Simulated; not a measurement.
**Blue phosphorene monolayer in a perpendicular field**

Aim: how the blue phosphorene monolayer screens a field along its normal, and what the field does to its bands. A positive field points along +c.

Calculated with an electronic-structure code; plane-wave DFT, PBE-D4, built-in PAW.

## Step 1: Starting point

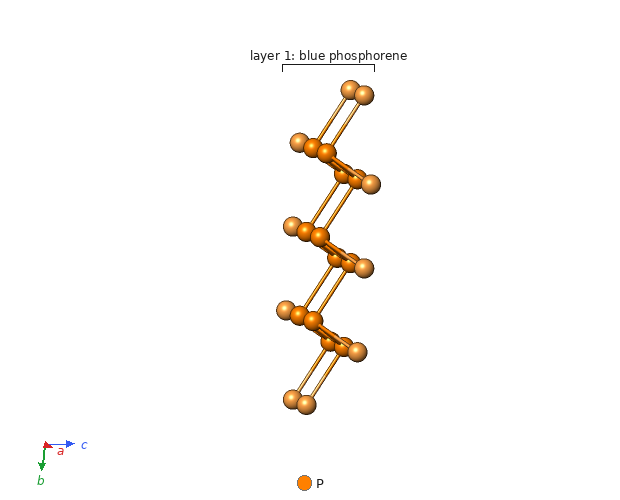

The starting structure, seen from the side, with the c axis across the page (phosphorus orange). 2×3×1 cells are drawn. Some periodic images of atoms are drawn too.

The cell holds 2 atoms: 2 P. Its edges and angles: a = 3.280 Å, b = 3.280 Å, c = 19.240 Å, α = 90.0°, β = 90.0°, γ = 120.0°. Vacuum lies along c.

## Step 2: Relaxing the slab

The starting cell is a guess, so the in-plane lattice and the atoms are relaxed first, with the slab cut off from its images along the normal. The program lengthens the vector along the normal by itself, so c and the volume that it reports differ from the typed ones.

input.yaml

```yaml
crystal:
  lattice:
    - [3.28, 0.0, 0.0]
    - [-1.64, 2.8405633244, 0.0]
    - [0.0, 0.0, 19.24]
  atoms:
    - { symbol: P, position: [0.6666666667, 0.3333333333, 0.4677754678] }
    - { symbol: P, position: [0.3333333333, 0.6666666667, 0.5322245322] }
  periodic: [true, true, false]
kpoints:
  mp_grid: { grid: [12, 12, 1] }
hamiltonian:
  xc: pbe
  dispersion: d4
scf:
  occupations: { method: fermi_dirac, width: 0.05 }
  convergence: { dr2_threshold: 1.0e-09 }
relax:
  f_tol: 0.004
  max_steps: 90
  cell: {}
output:
  write_potential: true
  write_density: true
  volumetric_format: npy
```

Run with:

```
$ dft run input.yaml --threads 2 --pin off --max-ram 3072MiB --backend cpu --events-out ev --progress --plain --runs-dir out
```

Numbers of over 12 decimals in the logs are rounded to 6 here.

The log of the run:

```text
Warning: crystal.periodic: the lattice vector that does not repeat stood 0.000° off the slab's normal, 19.240 Å along it as the deck builds it. The run solves the slab on a vector along the normal, 26.280 Å long, with every atom where it was (on the deck's vector they left 18.00 Å outside them, and the widest stretch free of ions among them is 1.24 Å). A fractional position that the run reports is one of the run's ce [...]
Warning: relax.cell: scf.convergence.dr2_threshold = 1e-9 eV is looser than the 1.5830599919e-10 eV advised for a relaxation that steers and ends on the stress (1e-10 eV for each atom of the cell: 2, times the square of relax.cell.stress_2d_tol = 0.05 N/m over 11.2 Å (the atoms' height at the walk's start and 5 Å past either face), 4.448e-2 GPa, over a crystal's default 0.05). What an SCF threshold leaves in a stress goes as its square root, and in the free energy as the threshold itself, and one threshold admits the most on a small cell: [figures from the program's tests cut] Set scf.convergence.dr2_threshold to 1.5830599919e-10 eV or tighter. [rest of the remark cut]
crystal.periodic: the lattice vector that does not repeat stood 0.000° off the slab's normal, 19.240 Å along it as the deck builds it. The run solves the slab on a vector along the normal, 26.280 Å long, with every atom where it was (on the deck's vector they left 18.00 Å outside them, and the widest stretch free of ions among them is 1.24 Å). A fractional position that the run reports is one of the run's cell, which [...]
Engine: dft, x86_64-unknown-linux-gnu
Pseudopotentials: kind: paw
Pseudopotential: P, paw, valence charge 5, recommended cutoff 420 eV (normal), P.paw
Functional definition: PBE
  parameter kappa = 0.804
  parameter beta = 0.066725
  exchange = pbe_x(kappa = kappa, mu = beta*pi^2/3)
  correlation = pbe_c(beta = beta)
Crystal: 2 atoms, lattice volume = 244.852 Å³
Basis set: ecut = 420 eV, 4875 PW (Γ), exchange–correlation on 48×48×360 points (8 copies of the dense FFT grid, shifted against one another)
Bands: 9, of which v1, the nominal top of the filled ones, is band 5 counted from 1 (4 counted from 0)
Symmetry: 12 space group operations
Space group: P-3m1 (ITA 164), of the structure as read, at distance tolerance 6.3e-5 Å
k-points: 19 of 144
Non-local potential: P, projectors of the file, l = 0: 2, l = 1: 2, l = 2: 2
PAW form: soft (Blöchl's): semilocal exchange-correlation on the pseudo side does not see the compensation charge
PAW one-centre angular grid: P, 110 points (default); XC on 64 Gauss nodes
Initial density: superposition of atomic densities (neutral atoms: chi_scale 0, normalization atom), corrected by the library's trained network
Initial wavefunctions: pseudopotential atomic-orbital guess
Functional: x = pbe(κ = 0.804, μ = 0.219515), c = pbe(β = 0.066725)
SCF iter   1: F=—  HF=-1511.805258 eV  |F-HF|=—  |Δ(HF+E_count)|=         —  Δρ=1.22e-3  dr2=3.92e-3  ethr=1.77e-3  ⟨swp⟩=11.8  Hψ=2297  notcnv=0
preconditioner: auto → none  [insulator: Δε(μ)=1.877 eV  Ē_g=10.017 eV  σ=0.050 eV  W_gap=1.00  n_scr=12 (ndim 8)  ℏωp=7.5 eV  f_vac=0.774  D(μ)=0.00/eV (n_scr^D=0)  ε∞_Penn≈1.6]
SCF iter   2: F=—  HF=-1511.804223 eV  |F-HF|=—  |Δ(HF+E_count)|=   1.04e-3  Δρ=5.03e-4  dr2=5.41e-4  ethr=3.92e-5  ⟨swp⟩=3.3  Hψ=571  notcnv=0
SCF iter   3: F=—  HF=-1511.804195 eV  |F-HF|=—  |Δ(HF+E_count)|=   2.78e-5  Δρ=8.61e-5  dr2=1.35e-5  ethr=5.41e-6  ⟨swp⟩=2.8  Hψ=343  notcnv=0
SCF iter   4: F=—  HF=-1511.804200 eV  |F-HF|=—  |Δ(HF+E_count)|=   4.70e-6  Δρ=3.15e-5  dr2=4.42e-6  ethr=1.35e-7  ⟨swp⟩=3.2  Hψ=337  notcnv=0
SCF iter   5: F=—  HF=-1511.804202 eV  |F-HF|=—  |Δ(HF+E_count)|=   2.03e-6  Δρ=7.13e-6  dr2=1.14e-7  ethr=4.42e-8  ⟨swp⟩=2.7  Hψ=276  notcnv=0
SCF iter   6: F=—  HF=-1511.804188 eV  |F-HF|=—  |Δ(HF+E_count)|=   1.38e-5  Δρ=1.61e-6  dr2=6.66e-9  ethr=1.14e-9  ⟨swp⟩=3.6  Hψ=356  notcnv=0
SCF iter   7: F=-1511.804188 eV  HF=-1511.804188 eV  |F-HF|=9.87e-11  |Δ(HF+E_count)|=   4.74e-9  Δρ=1.06e-7  dr2=5.32e-11  ethr=1.00e-11  ⟨swp⟩=12.1  Hψ=1213  notcnv=0
SCF 1 converged in 7 iterations: F = -1511.804188 eV  dr2 = 5.32e-11
  greatest PAW one-centre occupation: 0.818 electrons in one spin orbital (limit 2), on the P atom at site 1 (counted from 0), in its partial waves of l = 0
relax step   1: F+E_penalty+E_count = -1511.80418808 eV  Δ(F+E_penalty+E_count) = +0.000e0 eV  max|allowed force component| = 1.549e-2 eV/Å  Δτ_max = 0.0000 Å  P = -0.809 N/m  Ω = 244.852 Å³  fix = [c, alpha, beta]  reactions: c +0.000 N/m  (7 SCF iters, accepted)
Crystal: 2 atoms, lattice volume = 241.190 Å³
Basis set: ecut = 420 eV, 4803 PW (Γ), exchange–correlation on 48×48×360 points (8 copies of the dense FFT grid, shifted against one another)
Initial density: handed on by an earlier stage of this run
Initial wavefunctions: those handed on with the density
iter 1 solved again at ethr=1.66e-5 eV; its pass at ethr=3.10e-3 eV (dr2=1.66e-3 eV) is discarded
SCF iter   1: F=—  HF=-1511.808093 eV  |F-HF|=—  |Δ(HF+E_count)|=         —  Δρ=5.24e-4  dr2=1.58e-3  ethr=1.66e-5  ⟨swp⟩=2.8  Hψ=2029  notcnv=0
preconditioner: auto → none  [insulator: Δε(μ)=1.960 eV  Ē_g=10.057 eV  σ=0.050 eV  W_gap=1.00  n_scr=12 (ndim 8)  ℏωp=7.6 eV  f_vac=0.769  D(μ)=0.00/eV (n_scr^D=0)  ε∞_Penn≈1.6]
SCF iter   2: F=—  HF=-1511.807475 eV  |F-HF|=—  |Δ(HF+E_count)|=   6.18e-4  Δρ=1.39e-4  dr2=2.96e-5  ethr=1.58e-5  ⟨swp⟩=2.0  Hψ=237  notcnv=0
SCF iter   3: F=—  HF=-1511.807468 eV  |F-HF|=—  |Δ(HF+E_count)|=   6.86e-6  Δρ=6.31e-5  dr2=5.32e-6  ethr=2.96e-7  ⟨swp⟩=2.8  Hψ=321  notcnv=0
SCF iter   4: F=—  HF=-1511.807469 eV  |F-HF|=—  |Δ(HF+E_count)|=   5.94e-7  Δρ=7.09e-6  dr2=9.22e-8  ethr=5.32e-8  ⟨swp⟩=2.6  Hψ=275  notcnv=0
SCF iter   5: F=—  HF=-1511.807456 eV  |F-HF|=—  |Δ(HF+E_count)|=   1.30e-5  Δρ=1.19e-6  dr2=5.57e-9  ethr=9.22e-10  ⟨swp⟩=3.5  Hψ=347  notcnv=0
SCF iter   6: F=-1511.807456 eV  HF=-1511.807456 eV  |F-HF|=1.86e-11  |Δ(HF+E_count)|=   2.16e-9  Δρ=1.05e-7  dr2=1.65e-11  ethr=1.00e-11  ⟨swp⟩=11.9  Hψ=1213  notcnv=0
SCF 2 converged in 6 iterations: F = -1511.807456 eV  dr2 = 1.65e-11
relax step   2: F+E_penalty+E_count = -1511.80745562 eV  Δ(F+E_penalty+E_count) = -3.268e-3 eV  max|allowed force component| = 1.804e-1 eV/Å  Δτ_max = 0.0077 Å  P = -0.263 N/m  Ω = 241.190 Å³  energy of the carried Pulay correction = +7.712e-5 eV  fix = [c, alpha, beta]  reactions: c -0.000 N/m  (6 SCF iters, accepted)
Crystal: 2 atoms, lattice volume = 238.652 Å³
Basis set: ecut = 420 eV, 4767 PW (Γ), exchange–correlation on 48×48×360 points (8 copies of the dense FFT grid, shifted against one another)
iter 1 solved again at ethr=8.46e-6 eV; its pass at ethr=3.10e-3 eV (dr2=8.46e-4 eV) is discarded
SCF iter   1: F=—  HF=-1511.806051 eV  |F-HF|=—  |Δ(HF+E_count)|=         —  Δρ=6.03e-4  dr2=8.49e-4  ethr=8.46e-6  ⟨swp⟩=4.0  Hψ=2119  notcnv=0
preconditioner: auto → none  [insulator: Δε(μ)=1.965 eV  Ē_g=10.168 eV  σ=0.050 eV  W_gap=1.00  n_scr=12 (ndim 8)  ℏωp=7.6 eV  f_vac=0.770  D(μ)=0.00/eV (n_scr^D=0)  ε∞_Penn≈1.6]
SCF iter   2: F=—  HF=-1511.805814 eV  |F-HF|=—  |Δ(HF+E_count)|=   2.37e-4  Δρ=2.46e-4  dr2=1.11e-4  ethr=8.46e-6  ⟨swp⟩=2.0  Hψ=248  notcnv=0
SCF iter   3: F=—  HF=-1511.805797 eV  |F-HF|=—  |Δ(HF+E_count)|=   1.71e-5  Δρ=3.69e-5  dr2=2.64e-6  ethr=1.11e-6  ⟨swp⟩=2.7  Hψ=295  notcnv=0
SCF iter   4: F=—  HF=-1511.805792 eV  |F-HF|=—  |Δ(HF+E_count)|=   4.96e-6  Δρ=1.12e-5  dr2=2.24e-7  ethr=2.64e-8  ⟨swp⟩=3.3  Hψ=328  notcnv=0
SCF iter   5: F=—  HF=-1511.805780 eV  |F-HF|=—  |Δ(HF+E_count)|=   1.22e-5  Δρ=1.38e-6  dr2=2.28e-9  ethr=2.24e-9  ⟨swp⟩=2.8  Hψ=298  notcnv=0
SCF iter   6: F=-1511.805780 eV  HF=-1511.805780 eV  |F-HF|=8.25e-11  |Δ(HF+E_count)|=   1.84e-9  Δρ=2.87e-7  dr2=8.99e-11  ethr=1.00e-11  ⟨swp⟩=12.0  Hψ=1274  notcnv=0
SCF 3 converged in 6 iterations: F = -1511.805780 eV  dr2 = 8.99e-11
relax step   3: F+E_penalty+E_count = -1511.80577991 eV  Δ(F+E_penalty+E_count) = +1.676e-3 eV  max|allowed force component| = 2.739e-1 eV/Å  Δτ_max = 0.0116 Å  P = +0.506 N/m  Ω = 238.652 Å³  energy of the carried Pulay correction = +1.312e-4 eV  fix = [c, alpha, beta]  (6 SCF iters, rejected (line search))
[...]
relax step   4: F+E_penalty+E_count = -1511.80860605 eV  Δ(F+E_penalty+E_count) = -1.150e-3 eV  max|allowed force component| = 2.720e-3 eV/Å  Δτ_max = 0.0048 Å  P = -0.009 N/m  Ω = 240.409 Å³  energy of the carried Pulay correction = +9.372e-5 eV  fix = [c, alpha, beta]  reactions: c -0.000 N/m  (5 SCF iters, accepted)
Initial wavefunctions: pseudopotential atomic-orbital guess (no wavefunctions were taken with the density)
iter 1 solved again at ethr=2.13e-6 eV; its pass at ethr=3.10e-3 eV (dr2=2.13e-4 eV) is discarded
SCF iter   1: F=—  HF=-1511.808544 eV  |F-HF|=—  |Δ(HF+E_count)|=         —  Δρ=5.34e-6  dr2=6.88e-9  ethr=2.13e-6  ⟨swp⟩=4.7  Hψ=2995  notcnv=0
eigensolver tolerance schedule: the retry pair's looser diagonalisation over-reported the residual by 31002.23 of it (diagonalisation noise at an unbounded share of the residual, at the tolerance the schedule requests for it); recorded, not acted on — ethr = c·dr2/N_el stays at c = 1.0e-1
preconditioner: auto → none  [insulator: Δε(μ)=1.984 eV  Ē_g=10.090 eV  σ=0.050 eV  W_gap=1.00  n_scr=12 (ndim 8)  ℏωp=7.6 eV  f_vac=0.769  D(μ)=0.00/eV (n_scr^D=0)  ε∞_Penn≈1.6]
SCF iter   2: F=—  HF=-1511.808527 eV  |F-HF|=—  |Δ(HF+E_count)|=   1.79e-5  Δρ=2.75e-6  dr2=2.02e-9  ethr=6.88e-11  ⟨swp⟩=5.8  Hψ=583  notcnv=0
SCF iter   3: F=-1511.808527 eV  HF=-1511.808527 eV  |F-HF|=2.81e-10  |Δ(HF+E_count)|=   1.76e-8  Δρ=4.77e-7  dr2=2.82e-10  ethr=1.00e-11  ⟨swp⟩=15.9  Hψ=1618  notcnv=0
SCF 5 converged in 3 iterations: F = -1511.808527 eV  dr2 = 2.82e-10
relax step   5: F+E_penalty+E_count = -1511.80852659 eV  Δ(F+E_penalty+E_count) = +7.947e-5 eV  max|allowed force component| = 2.662e-3 eV/Å  Δτ_max = 0.0000 Å  P = -0.012 N/m  Ω = 240.409 Å³  fix = [c, alpha, beta]  reactions: c -0.000 N/m  stress off target by 1.19e-2 N/m on what of the cell is left free  SCF on the basis re-selected at this cell (its energy is not comparable with the rows above)  (3 SCF iters)
basis re-selected at this cell: Δ(F+E_penalty+E_count) = +7.947e-5 eV, ΔP = -0.003 N/m vs the last step (what re-selecting the basis moved, of the pressure what is left beyond the Pulay correction that the steps carried, after the strain that the cell walked since its last selection, with what the two solves' SCF thresholds leave and, on support functions, any second-order correction that the steps lacked; it is no m [...]
SCF converged after 3 iterations
Free energy (F): -1511.808527 eV
Harris-Foulkes:  -1511.808527 eV  (|F-HF|=2.81e-10)
Internal energy: -1511.808527 eV  (E = F + TS)
E sigma→0 (E₀):  -1511.808527 eV
Fermi energy:    -5.182501 eV
--- Per-component energies (eV) ---
  E_band       = -113.908753
  E_kinetic    = 139.250170
  E_local      = -5641.831256  (includes V_loc(G=0)·N_el)
  E_nonlocal   = 68.031072
  E_hartree    = 2727.998096
  E_xc         = -122.072587
  E_vxc        = -120.268762  (∫ρ·V_xc dr)
  E_paw        = -1138.689746  (= ΣΔE_a)
  E_vpaw       = -15.086675  (= ΣTr[D̂ρ^β])
  E_aug_tail   = 0.000007  (compensation charges beyond the density's cutoff)
  E_ewald      = 2455.995242
  E_disp       = -0.489524  (pairwise vdW)
  E_smearing   = -0.000000  (= −TS)
  E_closure    = 0.000000  (closes the sum)
  Σ components = -1511.808527   (vs F -1511.808527, Δ=0.00e0)
--- Forces (eV/Å), atoms counted from 1 ---
  atom   1  P      0.00000000     0.00000000     0.00266209
  atom   2  P     -0.00000000    -0.00000000    -0.00266209
  max |Σ_I F_I| component: 3.70e-17 eV/Å
--- 2D stress c σ (N/m, compression-positive) ---
       -0.011920      -0.000000      -0.000000
       -0.000000      -0.011920       0.000000
       -0.000000       0.000000      -0.000000
  P = ½ c Tr σ = -0.0119 N/m
--- Band table (eV; the first three rows and the last of 19) ---
  k-point 0: bands = ["-20.4166", "-12.6453", "-6.6497", "-6.1889", "-6.1889", "-2.1574", "-2.1574", "-2.1413", "-0.8390"]
  k-point 1: bands = ["-20.3023", "-12.5646", "-7.0919", "-6.5800", "-6.4470", "-2.4651", "-1.8300 (-1.8300°)", "-1.3002", "-0.6847"]
  k-point 2: bands = ["-19.9617", "-12.3640", "-8.7284", "-7.0010", "-6.4001", "-3.1571", "-1.1788 (-1.1788°)", "-0.4503", "-0.2361"]
  k-point 18: bands = ["-15.8236", "-15.8236", "-11.5897", "-7.9048", "-7.9048", "-4.0444", "-0.6105", "-0.6105", "2.1671"]
  ° read free of the cell's end (the report's vacuum.weakly_bound_levels)
--- Relaxed structure (4 steps of the walk, 3 accepted, 1 SCFs on fresh bases) ---
  F+E_penalty+E_count = -1511.80852659 eV   max|allowed force component| = 2.662e-3 eV/Å   (the final SCF, on the basis selected at the relaxed cell)
  cell:  # Å, volume = 240.4089 Å³
    - [3.250104, 0.0, 0]
    - [-1.625052, 2.814673, 0]
    - [0, 0, 26.279999998112]
  atoms:
    - { symbol: P, position: [0.666667, 0.333333, 0.342356] }
    - { symbol: P, position: [0.333333, 0.666667, 0.389760] }
```

Wall time 17 s (2 threads of AMD EPYC 7R43, shared host); peak memory 0.47 GiB; 20 s of CPU time.

Step by step:

```
step  energy less that of the first step (eV)  largest force component (eV/Å)  volume (Å³)
   1                                   0.0000                          0.0155       244.85
   2                                  -0.0033                          0.1804       241.19
   3                                  -0.0016                          0.2739       238.65
   4                                  -0.0044                          0.0027       240.41
  5*                                  -0.0043                          0.0027       240.41
```

Relaxation steps marked * repeat the geometry before them on a plane-wave basis chosen anew for their cell, so energy and pressure can jump there. Relaxation step 3 was tried and not accepted.

The run keeps the 12 symmetry operations that it works with, so distortions that break them were not tested.

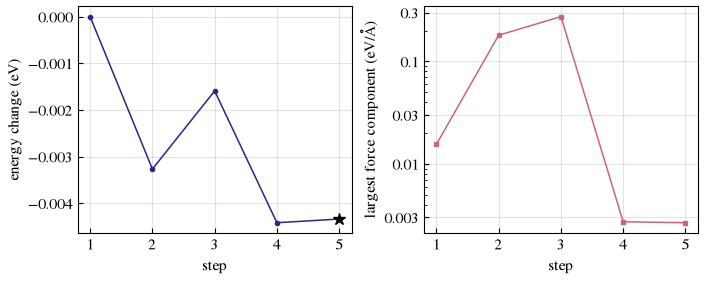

Energy and largest force along the relaxation. Stars mark steps on a basis chosen anew.

```
cell as run  before  after  change
      a (Å)   3.280  3.250  -0.9 %
      b (Å)   3.280  3.250  -0.9 %
```

Final coordinates:

```xyz
2
Lattice="3.2501 0.0000 0.0000 -1.6251 2.8147 0.0000 0.0000 0.0000 26.2800" Properties=species:S:1:pos:R:3
P     1.6251    0.9382    8.9971
P     0.0000    1.8764   10.2429
```

This step gave:

```
gap on the k-mesh : 1.984 eV
```

The lattice constant a goes from 3.280 to 3.250 Å.

(Part 1 of 3 ends here.)

[Logs are printed without paths, hosts, clocks, repeated set-up lines and the standing remarks that a program may print on its own settings, such as how far it seeks lower states.]

[Hosts, paths, dates, database ids (printed as entryN), source tags and the programs' standing remarks are cut or masked in the printed files.]

[Maps of the electrostatic potential energy from the program leave out the sawtooth potential of an applied field or a dipole correction, so their vacuum need not be flat; planar profiles and work functions include it.]
